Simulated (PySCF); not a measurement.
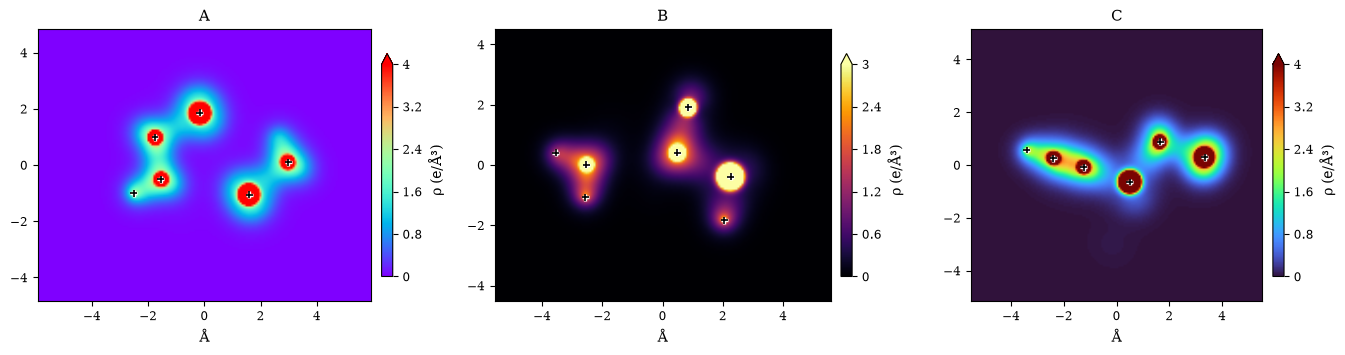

The electron density of 3 systems, each on a plane through atoms (crosses mark nuclei in the plane).

Method: PBE0/pcSseg-1, SCF density, gas phase, non-relativistic (PySCF).

System 1: C$_{5}$H$_{13}$BSSi (SMILES B[C@]1([SiH3])CCCSC1), the plane of atoms C2, Si3 and H12. Geometry: GFN2-xTB.

```tsv
atom	x (Å)	y (Å)	z (Å)
B	-0.8210	-1.3094	-1.1942
C	-0.6222	-0.2438	-0.0843
Si	-2.4489	0.3517	0.1853
C	0.2125	0.9810	-0.4808
C	1.6783	0.6100	-0.7129
C	2.3400	0.1063	0.5582
S	1.5638	-1.4361	1.1315
C	-0.1345	-0.7786	1.2546
H	-1.0557	-2.4191	-0.9094
H	-0.7930	-0.9937	-2.3213
H	-3.2997	-0.7501	0.6309
H	-2.3879	1.3747	1.2350
H	-2.9772	0.9502	-1.0396
H	-0.1873	1.4188	-1.3977
H	0.1650	1.7464	0.3027
H	1.7357	-0.1676	-1.4787
H	2.2264	1.4870	-1.0703
H	3.3908	-0.1293	0.3954
H	2.2587	0.8402	1.3632
H	-0.7360	-1.6161	1.6038
H	-0.1167	-0.0054	2.0280
```

System 2: C$_{6}$H$_{14}$S$_{2}$Si (SMILES CS[C@]1([SiH3])CCCSC1), the plane of atoms C6, C7 and S8. Geometry: GFN2-xTB.

```yaml
atoms:
  - { symbol: C, position_ang: [-2.4513, 1.3991, -0.0308] }
  - { symbol: S, position_ang: [-1.3333, 0.7270, 1.2245] }
  - { symbol: C, position_ang: [-0.2832, -0.4850, 0.2863] }
  - { symbol: Si, position_ang: [-1.3517, -2.0748, 0.2262] }
  - { symbol: C, position_ang: [0.9754, -0.7013, 1.1271] }
  - { symbol: C, position_ang: [1.8470, 0.5475, 1.2687] }
  - { symbol: C, position_ang: [2.3589, 1.0452, -0.0712] }
  - { symbol: S, position_ang: [0.9800, 1.5822, -1.1248] }
  - { symbol: C, position_ang: [0.0742, -0.0006, -1.0997] }
  - { symbol: H, position_ang: [-2.9746, 0.5970, -0.5429] }
  - { symbol: H, position_ang: [-1.8923, 2.0161, -0.7283] }
  - { symbol: H, position_ang: [-3.1618, 2.0127, 0.5147] }
  - { symbol: H, position_ang: [-0.6084, -3.1147, -0.4888] }
  - { symbol: H, position_ang: [-2.5809, -1.7721, -0.5050] }
  - { symbol: H, position_ang: [-1.6260, -2.4584, 1.6043] }
  - { symbol: H, position_ang: [1.5639, -1.5023, 0.6669] }
  - { symbol: H, position_ang: [0.6799, -1.0336, 2.1247] }
  - { symbol: H, position_ang: [1.2677, 1.3384, 1.7489] }
  - { symbol: H, position_ang: [2.7010, 0.3131, 1.9097] }
  - { symbol: H, position_ang: [2.9052, 0.2652, -0.6067] }
  - { symbol: H, position_ang: [3.0009, 1.9168, 0.0482] }
  - { symbol: H, position_ang: [-0.8059, 0.1541, -1.7216] }
  - { symbol: H, position_ang: [0.7107, -0.7448, -1.5862] }
```

System 3: C$_{4}$H$_{5}$Cl$_{3}$Si, the plane of atoms Si3, C4 and Cl5. Geometry: GFN2-xTB.

```xyz
13

C     2.9012    0.0397   -0.1794
C     1.7434    0.1040    0.1403
Si   -0.0335    0.1495    0.6338
C    -0.9080    1.5580   -0.3134
Cl   -2.6266    1.5654    0.1782
C    -0.8248   -1.4996    0.0229
Cl   -0.1110   -2.8620    0.9115
Cl   -0.5146   -1.6950   -1.7176
H     3.9130   -0.0125   -0.4645
H    -0.2496    0.2547    2.0746
H    -0.5041    2.5366   -0.0697
H    -0.8870    1.4299   -1.3931
H    -1.9026   -1.5683    0.1587
```

> Which map belongs to which system?

Panel A is system 2, C$_{6}$H$_{14}$S$_{2}$Si: the plane holds C, S and H. C–C (1.52 Å): the density is about 1.7 e/Å³ at the midpoint. Panel B is system 1, C$_{5}$H$_{13}$BSSi: the plane holds B, C, Si and H. C–B (1.55 Å): ρ at the midpoint is about 1.4 e/Å³. Panel C is system 3, C$_{4}$H$_{5}$Cl$_{3}$Si: the plane holds C, Si, Cl and H. C–C (1.20 Å): ρ at the midpoint is about 2.8 e/Å³.

Time and hardware: 3 timed runs behind this (PBE0/pcSseg-1 NMR shielding; inputs of 13 to 23 atoms) needed 49 to 84 s of wall time each, on one thread of Arm Neoverse V1. The hosts were shared with other jobs, which can slow a run.
